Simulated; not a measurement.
# What other settings do to the phonons of PbS (model cell, started as NiAs type), part 2 of 2

Wanted: the effect of changed and faulty phonon settings on PbS (model cell, started as NiAs type).

DFT PBEsol, scalar-relativistic, plane waves, PAW.

So far, highest optical mode at the zone centre (no LO-TO term) (cm⁻¹): step 2 (linear response at the zone centre) 238; step 3 (phonons on a q mesh) 238.

The structure was built from a prototype and need not be the compound's stable phase.

## (5) Test: Fermi-Dirac smearing 0.25 eV

The change under test: Fermi-Dirac smearing 0.25 eV. Smearing changes how the states near the Fermi level or the gap screen a displacement.

input.yaml

```yaml
crystal:
  lattice:
    - [4.0683400408, 0.0, 0.0]
    - [-2.0341700204, 3.5232858266, 0.0]
    - [0.0, 0.0, 7.2689196984]
  atoms:
    - { symbol: Pb, position: [0.0, 0.0, 0.0] }
    - { symbol: Pb, position: [0.0, 0.0, 0.5] }
    - { symbol: S, position: [0.3333333333, 0.6666666667, 0.25] }
    - { symbol: S, position: [0.6666666667, 0.3333333333, 0.75] }
kpoints:
  mp_grid: { grid: [12, 12, 6] }
hamiltonian:
  xc: pbesol
scf:
  occupations: { method: fermi_dirac, width: 0.25 }
output:
  eigenvalues: true
phonons:
  method: dfpt
  qmesh: [2, 2, 1]
  temperatures: { t_max: 1000, t_step: 50 }
  qpath:
    path:
      - [[0.0, 0.0, 0.0], [0.5, 0.0, 0.0], [0.33333333, 0.33333333, 0.0], [0.0, 0.0, 0.0], [0.0, 0.0, 0.5], [0.5, 0.0, 0.5], [0.33333333, 0.33333333, 0.5], [0.0, 0.0, 0.5]]
      - [[0.5, 0.0, 0.5], [0.5, 0.0, 0.0]]
      - [[0.33333333, 0.33333333, 0.5], [0.33333333, 0.33333333, 0.0]]
    npoints: 10
```

Launch:

```
dft run input.yaml --threads 4 --pin off --max-ram 7168MiB --backend cpu --events-out ev --progress --plain --runs-dir out
```

Numbers of over 12 decimals in the logs are rounded to 6 here.

The log of the run:

```text
band count auto-derived: 26 (N_el = 40.0; filled up to band 20; 24 by the electrons, moments and atoms)
[...]
Crystal: 4 atoms, lattice volume = 104.192 Å³
Basis set: ecut = 420 eV, 2005 PW (Γ), exchange–correlation on 60×60×100 points (8 copies of the dense FFT grid, shifted against one another)
Bands: 26, of which v1, the nominal top of the filled ones, is band 20 counted from 1 (19 counted from 0)
Symmetry: 24 space group operations
k-points: 76 of 864
[...]
SCF iter   1: F=—  HF=-25281.643017 eV  |F-HF|=—  |Δ(HF+E_count)|=         —  Δρ=4.89e-3  dr2=4.89e-2  ethr=1.77e-3  ⟨swp⟩=6.8  Hψ=9188  notcnv=0
[...]
SCF iter  10: F=-25281.626874 eV  HF=-25281.626874 eV  |F-HF|=0.00e0  |Δ(HF+E_count)|=  2.18e-11  Δρ=2.87e-8  dr2=1.61e-12  ethr=1.00e-12  ⟨swp⟩=6.4  Hψ=9006  notcnv=0
the search or the solves at the SCF's close seem to have found levels that the self-consistency loop had missed (the run counts 1). By its estimate they hold 3.22e-11 electrons. The energies and the density leave them out; if the run goes on with those levels, later outputs use occupations computed again with them
SCF 1 converged in 10 iterations: F = -25281.626874 eV  dr2 = 1.61e-12
[...]
SCF converged after 10 iterations
Free energy (F): -25281.626874 eV
[...]
Internal energy: -25281.520750 eV  (E = F + TS)
E sigma→0 (E₀):  -25281.573812 eV
Entropy (-TS):   -0.106123 eV (-26.531 meV/atom)
Fermi energy:    8.569784 eV
[...]
--- Band table (eV; the first three rows and the last of 76) ---
  k-point 0: bands = [... 16 lower, 6.3297, 6.7889, 6.7889, 8.5929, 8.8511, 11.6714, 11.6714, 12.1530, ... 2 higher]
  k-point 1: bands = [... 16 lower, 6.3613, 6.7595, 6.7595, 8.0740, 9.4228, 11.6705, 11.6705, 12.0691, ... 2 higher]
  k-point 2: bands = [... 16 lower, 6.4472, 6.6776, 6.6776, 7.4750, 10.1817, 11.6864, 11.6864, 11.8983, ... 2 higher]
  k-point 75: bands = [... 16 lower, 6.2118, 6.2118, 6.3019, 6.3019, 8.8980, 8.8980, 12.1716, 12.1716, ... 2 higher]
[...]
ASR residual: 7.133e-5 → 0.000e0 eV/Å²; symmetrization residual: 1.787e-6 eV/Å²
  ASR residual per site (eV/Å²): 1.74e-6 1.74e-6 7.13e-5 7.13e-5
[...]
--- Phonons (arbitrary-q DFPT): 2 irreducible q on the 2×2×1 mesh ---
[...]
interpolated dispersion: 93 rows × 12 modes
[...]
```

Run time: 70 s. Hardware: 4 threads of Intel Xeon 6975P-C (Granite Rapids), shared host; peak memory 1.9 GiB; 4.4 min of CPU time.

This step gave:

```yaml
sum_rule_residual_before_enforcement: 7.13e-5 eV/Å²
highest_optical_mode_at_the_zone_centre_no_lo_to_term: 232.4 cm⁻¹
lowest_optical_zone_centre_mode: 3.7 cm⁻¹
lowest_mode_on_the_q_mesh_acoustic_modes_at_gamma_apart: -41.84 cm⁻¹
highest_frequency_at_a_solved_wavevector_no_lo_to_term_at_gamma: 232.4 cm⁻¹
```

Frequencies (cm⁻¹) solved at each irreducible wavevector; negative means imaginary. Frequencies by wavevector, by row:

| q in reciprocal lattice units | star | mode 1 | mode 2 | mode 3 | mode 4 | mode 10 | mode 11 | mode 12 |
| --- | --- | --- | --- | --- | --- | --- | --- | --- |
| 0 0 0 | 1 | 0 | 0 | 0 | 3.7 | 177.4 | 177.4 | 232.4 |
| 0 -0.5 0 | 3 | -41.8 | 24.8 | 36 | 47.9 | 181.2 | 201.6 | 212.3 |

Patterns of degenerate modes are one choice out of their space. The modes at Γ (shares of kinetic energy by element, %):

| mode | frequency (cm⁻¹) | symmetry | Pb % | S % |
| --- | --- | --- | --- | --- |
| 1 | 0.0 | acoustic | 87 | 13 |
| 2 | 0.0 | acoustic | 87 | 13 |
| 3 | 0.0 | acoustic | 87 | 13 |
| 4 | 3.7 | A2u | 13 | 87 |
| 5 | 34.4 | E2u | 100 | 0 |
| 6 | 34.4 | E2u | 100 | 0 |
| 7 | 109.8 | E1u | 13 | 87 |
| 8 | 109.8 | E1u | 13 | 87 |
| 9 | 117.7 | B2u | 100 | 0 |
| 10 | 177.4 | E2g | 0 | 100 |
| 11 | 177.4 | E2g | 0 | 100 |
| 12 | 232.4 | B1g | 0 | 100 |

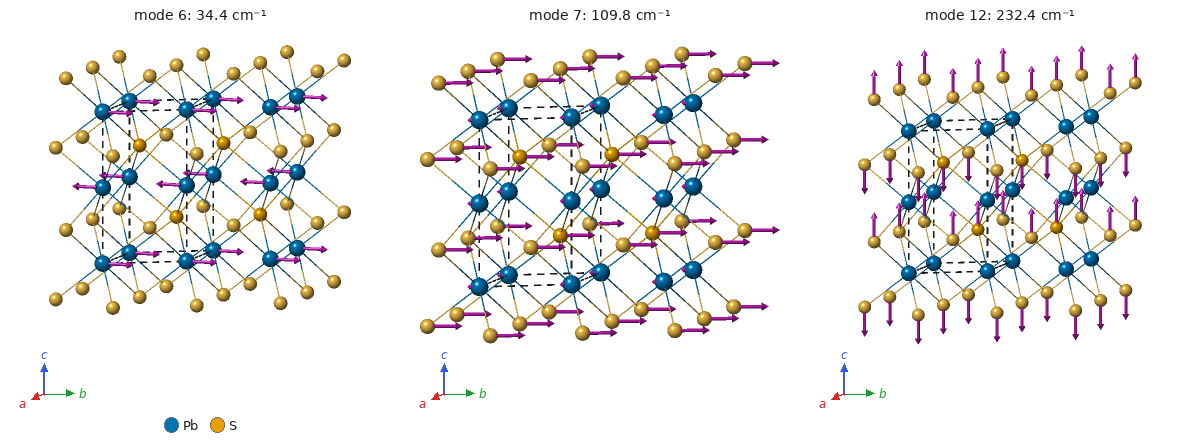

Displacement patterns of modes 6, 7 and 12 at Γ; arrows are exaggerated. 1×2×1 cells are drawn. Some periodic images of atoms are drawn too.

With Fermi-Dirac smearing 0.25 eV the modes on the same q mesh, paired by rank, move by up to 34.2 cm⁻¹.

Between step 3 and this run (occupations Fermi-Dirac and smearing width 0.25 eV) the value for the highest optical mode at the zone centre (no LO-TO term) moves from 238 cm⁻¹ to 232 cm⁻¹ (-2 %).

## (6) Test: Fermi-Dirac smearing 0.025 eV

The change under test: Fermi-Dirac smearing 0.025 eV. Smearing changes how the states near the Fermi level or the gap screen a displacement.

input.yaml, as its differences from that of step 5:

```diff
@@ -15,3 +15,3 @@
 scf:
-  occupations: { method: fermi_dirac, width: 0.25 }
+  occupations: { method: fermi_dirac, width: 0.025 }
 output:
```

The log of the run:

```text
[...]
Crystal: 4 atoms, lattice volume = 104.192 Å³
Basis set: ecut = 420 eV, 2005 PW (Γ), exchange–correlation on 60×60×100 points (8 copies of the dense FFT grid, shifted against one another)
Bands: 24, of which v1, the nominal top of the filled ones, is band 20 counted from 1 (19 counted from 0)
Symmetry: 24 space group operations
k-points: 76 of 864
[...]
SCF iter   1: F=—  HF=-25281.606102 eV  |F-HF|=—  |Δ(HF+E_count)|=         —  Δρ=4.26e-3  dr2=3.54e-2  ethr=1.77e-3  ⟨swp⟩=6.7  Hψ=9034  notcnv=0
[...]
SCF iter  10: F=-25281.594109 eV  HF=-25281.594109 eV  |F-HF|=3.64e-12  |Δ(HF+E_count)|=    0.00e0  Δρ=1.80e-8  dr2=4.03e-13  ethr=1.00e-12  ⟨swp⟩=5.4  Hψ=7614  notcnv=0
SCF 1 converged in 10 iterations: F = -25281.594109 eV  dr2 = 4.03e-13
[...]
SCF converged after 10 iterations
Free energy (F): -25281.594109 eV
[...]
Internal energy: -25281.593862 eV  (E = F + TS)
E sigma→0 (E₀):  -25281.593985 eV
Entropy (-TS):   -0.000248 eV (-0.062 meV/atom)
Fermi energy:    8.576072 eV
[...]
--- Band table (eV; the first three rows and the last of 76) ---
  k-point 0: bands = [... 16 lower, 6.3468, 6.8079, 6.8079, 8.5991, 8.8641, 11.6750, 11.6750, 12.1515]
  k-point 1: bands = [... 16 lower, 6.3785, 6.7783, 6.7783, 8.0838, 9.4322, 11.6738, 11.6738, 12.0682]
  k-point 2: bands = [... 16 lower, 6.4648, 6.6961, 6.6961, 7.4860, 10.1899, 11.6890, 11.6890, 11.8985]
  k-point 75: bands = [... 16 lower, 6.2281, 6.2281, 6.3125, 6.3125, 8.8994, 8.8994, 12.1813, 12.1813]
[...]
ASR residual: 1.424e-5 → 0.000e0 eV/Å²; symmetrization residual: 3.169e-6 eV/Å²
  ASR residual per site (eV/Å²): 1.42e-5 1.42e-5 3.93e-6 3.93e-6
[...]
--- Phonons (arbitrary-q DFPT): 2 irreducible q on the 2×2×1 mesh ---
[...]
interpolated dispersion: 93 rows × 12 modes
[...]
```

It took 63 s on 4 threads; peak memory 1.7 GiB.

This step gave:

* sum-rule residual before enforcement: 1.42e-5 eV/Å²
* highest optical mode at the zone centre (no LO-TO term): 238.2 cm⁻¹
* lowest optical zone-centre mode: -33.97 cm⁻¹
* lowest mode on the q mesh (acoustic modes at Γ apart): -64.96 cm⁻¹
* highest frequency at a solved wavevector (no LO-TO term at Γ): 238.2 cm⁻¹

Frequencies (cm⁻¹) solved at each irreducible wavevector; negative means imaginary. Frequencies by wavevector, by row:

| q in reciprocal lattice units | star | mode 1 | mode 2 | mode 3 | mode 4 | mode 10 | mode 11 | mode 12 |
| --- | --- | --- | --- | --- | --- | --- | --- | --- |
| 0 0 0 | 1 | -34 | 0 | 0 | 0 | 179.6 | 179.6 | 238.2 |
| 0 -0.5 0 | 3 | -65 | 22.2 | 36 | 47.7 | 181.5 | 205.1 | 216.5 |

Patterns of degenerate modes are one choice out of their space. The modes at Γ (shares of kinetic energy by element, %) (negative means imaginary):

| mode | frequency (cm⁻¹) | symmetry | Pb % | S % |
| --- | --- | --- | --- | --- |
| 1 | -34.0 | A2u | 13 | 87 |
| 2 | 0.0 | acoustic | 87 | 13 |
| 3 | 0.0 | acoustic | 87 | 13 |
| 4 | 0.0 | acoustic | 87 | 13 |
| 5 | 34.1 | E2u | 100 | 0 |
| 6 | 34.1 | E2u | 100 | 0 |
| 7 | 106.5 | E1u | 13 | 87 |
| 8 | 106.5 | E1u | 13 | 87 |
| 9 | 118.3 | B2u | 100 | 0 |
| 10 | 179.6 | E2g | 0 | 100 |
| 11 | 179.6 | E2g | 0 | 100 |
| 12 | 238.2 | B1g | 0 | 100 |

With Fermi-Dirac smearing 0.025 eV the modes on the same q mesh, paired by rank, move by up to 0.3 cm⁻¹.

Between step 5 and this run (smearing width 0.025 eV) the value for the highest optical mode at the zone centre (no LO-TO term) moves from 232 cm⁻¹ to 238 cm⁻¹ (+2 %).

## (7) What came out

| Quantity | Value |
| --- | --- |
| highest optical mode at the zone centre (no LO-TO term), base | 238 cm⁻¹ |
| lowest optical zone-centre mode, base | -34.2 cm⁻¹ |
| highest optical mode at the zone centre (no LO-TO term), Fermi-Dirac smearing 0.25 eV | 232 cm⁻¹ |
| lowest optical zone-centre mode, Fermi-Dirac smearing 0.25 eV | 3.7 cm⁻¹ |
| highest optical mode at the zone centre (no LO-TO term), Fermi-Dirac smearing 0.025 eV | 238 cm⁻¹ |
| lowest optical zone-centre mode, Fermi-Dirac smearing 0.025 eV | -34.0 cm⁻¹ |

Of the tests that ran, the largest move (34.2 cm⁻¹) comes with Fermi-Dirac smearing 0.25 eV. With one atom moved the modes at Γ move by up to 3.2 cm⁻¹, and the result is not to be trusted. With Fermi-Dirac smearing 0.25 eV the modes on the same q mesh, paired by rank, move by up to 34.2 cm⁻¹. With Fermi-Dirac smearing 0.025 eV the modes on the same q mesh, paired by rank, move by up to 0.3 cm⁻¹. The base run itself has imaginary modes: it ran to its end, but the structure is not a minimum. The q mesh is too sparse to interpolate, so only the solved wavevectors are given. With no gap, or one that is small against the smearing, the frequencies hang on the k mesh and the smearing, most of all near Kohn anomalies. A semilocal functional can close a gap that the real compound would have, so the metallic treatment may be an artefact of the level. Spin-orbit coupling is left out, which can matter for the heavy elements here. The starting cell was built on a prototype and not taken from a measurement, so the phase need not exist. These are harmonic frequencies at zero temperature: anharmonic shifts, linewidths and thermal expansion are left out.

[Logs are printed without paths, hosts, clocks, repeated set-up lines and the standing remarks that a program may print on its own settings, such as how far it seeks lower states.]

[Hosts, paths, dates, database ids (printed as entryN), source tags and the programs' standing remarks are cut or masked in the printed files.]
